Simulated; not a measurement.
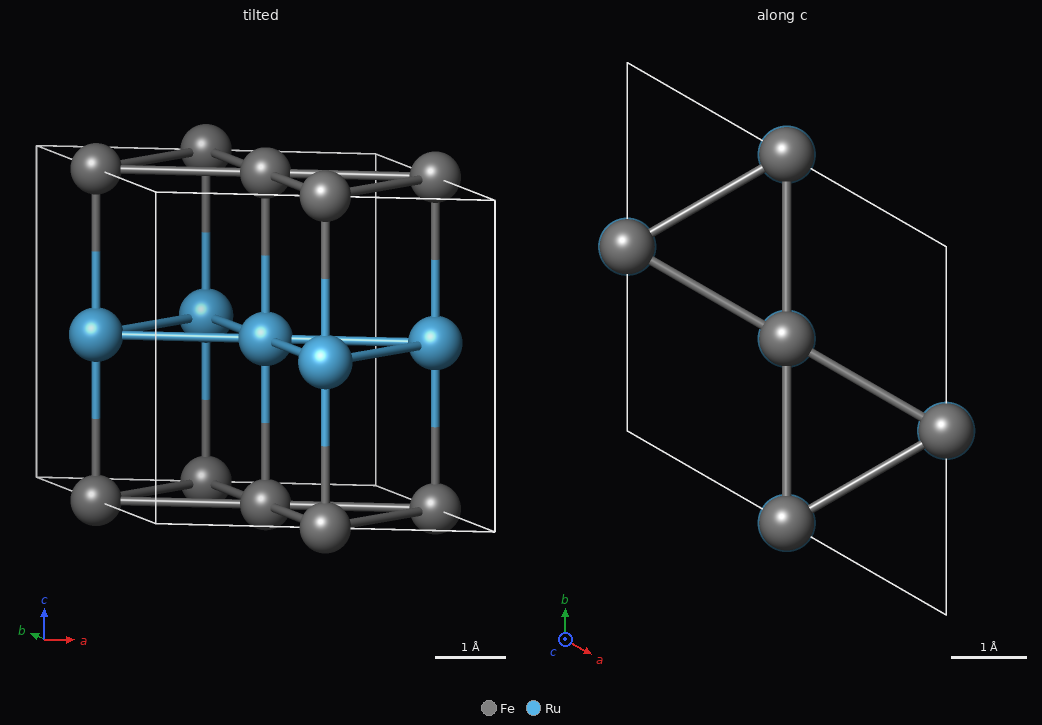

Shown here is a ball-and-stick view of the crystal, taken slightly off an axis and along the c axis. The parallelepiped is the conventional unit cell. Cell: a = 4.97 Å, b = 4.97 Å, c = 4.84 Å, α = 90.00°, β = 90.00°, γ = 120.00°.

The structure comes from a random cell made by a generator, so it need not be a real form of the compound. Earlier steps of the study may have refined or changed the cell and positions. The program was used for an electronic-structure calculation on it.

> State composition, symmetry and coordination.

The stoichiometry is FeRu. It belongs to space group P6/mmm (No. 191) and has a primitive hexagonal lattice. The cell has 6 atoms, namely 3 Fe, 3 Ru. Fe bonds to four Fe and two Ru (about 2.5 Å to Fe, 2.4 Å to Ru). Ru is coordinated by four Ru and two Fe (about 2.5 Å to Ru, 2.4 Å to Fe). The bonds build a three-dimensional framework.

Calculation details: DFT PBE, scalar-relativistic, plane waves, PAW; plane-wave cutoff 420 eV, a 12×12×8 k-point grid, Gaussian smearing of 0.1 eV, collinear spins.

> Which atoms carry magnetic moments in this run, and how do they order?

The state reached is ferromagnetic. Sizes: Fe 2.5 μB; net moment 8.2 μB in the run's cell of 6 atoms.

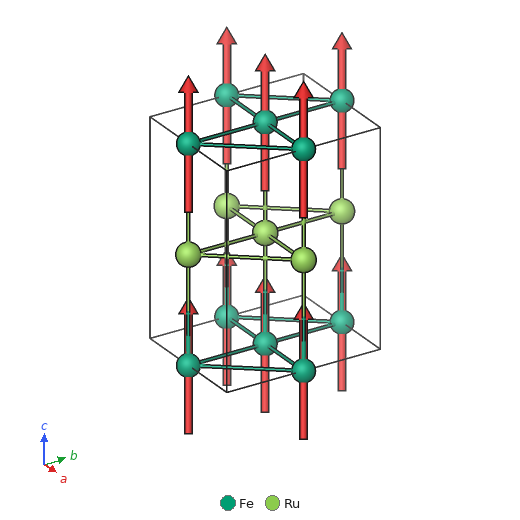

Site moments above 0.25 μB as arrows, small induced ones on non-metal atoms left out (red along the largest or up, blue against, purple across). The run's cell of 6 atoms is drawn.

> Classify it as metallic or gapped, with the value.

A metal: bands cross the Fermi level.

> What does a Bader analysis give?

Fe +0.21 e; Ru -0.21 e.

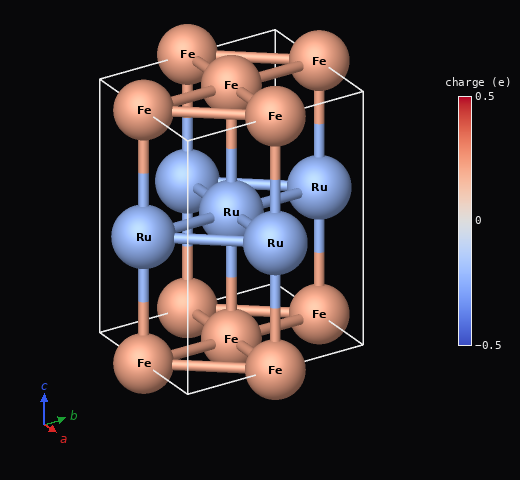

The atoms coloured by those charges. The run's cell of 6 atoms is drawn.

> Is the structure relaxed at this level of theory?

Yes. All forces vanish to within 0.01 eV/Å. The pressure is 0.0 GPa, close to zero.

Timing: the run behind this (6 atoms in its input, 3 SCF iterations) took 61 s on 4 threads of Intel Xeon Platinum 8259CL (Skylake/Cascade Lake), with a peak memory of 1.2 GiB. Command: `dft run input.yaml --threads 4 --pin off --max-ram 8192MiB --backend cpu --events-out ev --progress --plain --runs-dir out`. The host was shared with other jobs. The program was a development build.
